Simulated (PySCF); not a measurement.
## Run report: C6H9FO, NMR shielding calculation

System: C6H9FO.
Method: GIAO PBE0/pcSseg-1 NMR shielding, non-relativistic, IEF-PCM cyclohexane (PySCF 2.14.0).

The geometry comes from this level: PBE0-D3(BJ)/def2-SVP. Figures and captions count atoms from 1; the log counts them from 0 in places.

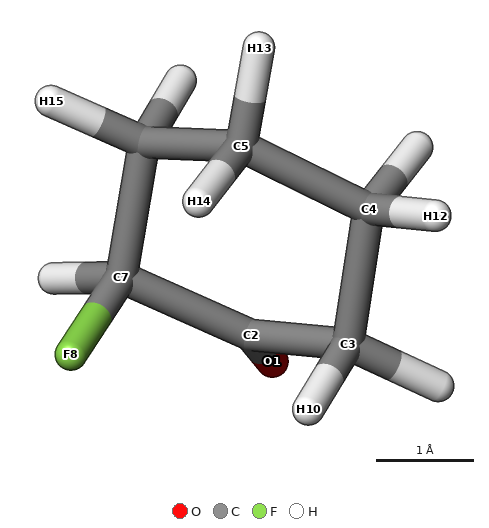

Figure 1. The input geometry (stick view, seen at a tilt; atoms are numbered from 1 in the order of the input). Bond lengths as drawn: C–C 1.51 to 1.54 Å, C–F 1.38 Å, C–H 1.10 Å and C–O 1.21 Å.

The input:
```
{"job": {"xc": "PBE0", "basis": "pcSseg-1", "solvent": "cyclohexane", "kind": "nmr", "pop": false}, "charge": 0, "multiplicity": 1}
O      2.019338     1.614186    -0.559089
C      1.224445     0.909305     0.010981
C     -0.055025     1.392893     0.642234
C     -1.246465     0.713526    -0.050870
C     -1.111295    -0.806329    -0.060639
C      0.214614    -1.251948    -0.672615
C      1.383065    -0.608388     0.055177
F      1.358034    -1.009881     1.380086
H     -0.098501     2.488051     0.568219
H     -0.039438     1.106773     1.707518
H     -1.309490     1.083742    -1.089229
H     -2.182994     1.014469     0.443933
H     -1.949868    -1.259047    -0.611927
H     -1.168636    -1.189091     0.971590
H      0.326845    -2.347131    -0.633729
H      0.269714    -0.958624    -1.735354
H      2.358658    -0.880479    -0.376197
```

The first line tells a small driver script what to run in PySCF; the rest is the geometry in Å.

Run as:
```bash
OMP_NUM_THREADS=1 python <driver script> task.json out
```

The program's output:
```
coarse grid: 14272 points
cycle   1  E = -408.4235044824  dE =  1.096e+00  |g| = 8.673e-01  |ddm| = 3.608e+00
cycle   2  E = -408.0768739498  dE =  3.466e-01  |g| = 1.628e+00  |ddm| = 1.978e+00
cycle   3  E = -408.5588430846  dE = -4.820e-01  |g| = 1.853e-01  |ddm| = 1.471e+00
cycle   4  E = -408.5654076682  dE = -6.565e-03  |g| = 7.124e-02  |ddm| = 1.858e-01
cycle   5  E = -408.5663166598  dE = -9.090e-04  |g| = 1.441e-02  |ddm| = 5.818e-02
cycle   6  E = -408.5663522366  dE = -3.558e-05  |g| = 5.859e-03  |ddm| = 1.403e-02
cycle   7  E = -408.5663582149  dE = -5.978e-06  |g| = 1.120e-03  |ddm| = 4.718e-03
final grid: 138408 points
cycle   8  E = -408.6314831002  dE = -2.586e-05  |g| = 1.405e-02  |ddm| = 3.163e-02
cycle   9  E = -408.6313880759  dE =  9.502e-05  |g| = 2.651e-02  |ddm| = 2.869e-02
cycle  10  E = -408.6315222847  dE = -1.342e-04  |g| = 2.379e-03  |ddm| = 1.925e-02
cycle  11  E = -408.6315234527  dE = -1.168e-06  |g| = 2.694e-04  |ddm| = 1.796e-03
cycle  12  E = -408.6315234624  dE = -9.747e-09  |g| = 1.288e-04  |ddm| = 2.976e-04
cycle  13  E = -408.6315234647  dE = -2.307e-09  |g| = 3.710e-05  |ddm| = 1.043e-04
cycle  14  E = -408.6315234650  dE = -2.523e-10  |g| = 4.374e-06  |ddm| = 3.491e-05
```

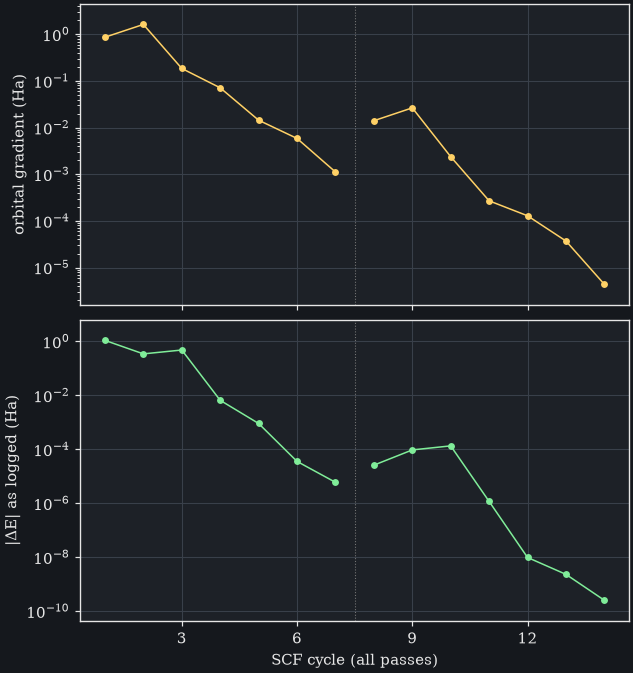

Figure 2. Convergence of the self-consistent field: orbital gradient and size of the energy change against the SCF cycle. The dotted line marks the change from a coarse to the final integration grid. The first 7 cycles use a coarse grid, the final grid takes over at cycle 8, and the field converges after 14 cycles in all.

```
converged SCF energy = -408.6315234650

GIAO shielding tensors (ppm)
atom      isotropic    diamagn.    paramagn.     s11        s22        s33       span
  0 O     -326.600     398.263    -724.863   -909.408   -392.240    321.848   1231.256
  1 C      -31.986     250.275    -282.262   -116.940    -81.081    102.062    219.002
  2 C      143.424     250.116    -106.692    123.031    143.363    163.880     40.849
  3 C      153.455     246.408     -92.953    138.192    154.882    167.292     29.099
  4 C      163.130     246.576     -83.447    155.360    160.172    173.856     18.496
  5 C      147.327     248.829    -101.502    137.999    145.638    158.344     20.345
  6 C       89.260     245.873    -156.614     68.273     80.393    119.113     50.840
  7 F      389.146     475.508     -86.361    332.291    386.587    448.562    116.270
  8 H       29.174      29.289      -0.114     25.283     27.364     34.875      9.592
  9 H       28.311      29.408      -1.097     24.904     27.978     32.050      7.146
 10 H       29.690      29.890      -0.201     25.279     28.435     35.356     10.077
 11 H       29.241      28.789       0.452     24.302     27.306     36.114     11.813
 12 H       29.816      29.022       0.794     24.955     27.637     36.855     11.901
 13 H       29.252      29.943      -0.691     25.684     27.989     34.082      8.398
 14 H       28.892      28.963      -0.071     24.398     26.869     35.409     11.011
 15 H       29.711      30.207      -0.496     26.213     27.779     35.141      8.928
 16 H       26.888      29.511      -2.622     23.429     26.202     31.035      7.606
```

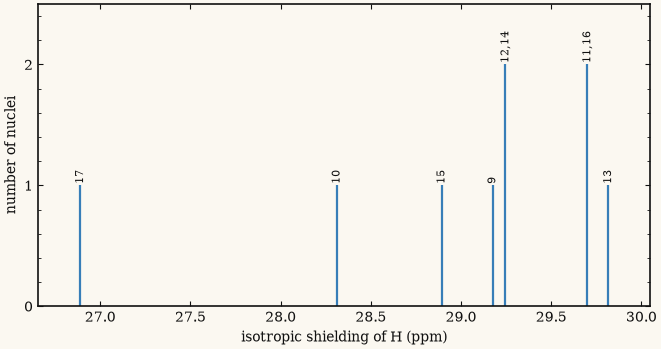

Figure 3. Isotropic shieldings of the hydrogen nuclei in this fixed geometry, labelled by atom number; shielding grows to the right, so chemical shift grows to the left. The least shielded is H17 (26.9 ppm), the most shielded H13 (29.8 ppm).

Key numbers:

| quantity | value |
| --- | --- |
| outcome | converged |
| total energy | −408.631523 hartree |
| HOMO | −7.28 eV |
| LUMO | −0.82 eV |
| dipole moment | 3.12 D |
| isotropic shielding, O | −326.6 ppm |
| isotropic shielding, C | −32.0 to 163.1 ppm |
| isotropic shielding, F | 389.1 ppm |
| isotropic shielding, H | 26.9 to 29.8 ppm |
| hardware | 1 CPU thread, shared host |
| wall time | 24 s |
| peak memory | 1 GiB |

Hardware: one thread of Arm Neoverse V1. The machine was shared with other jobs.
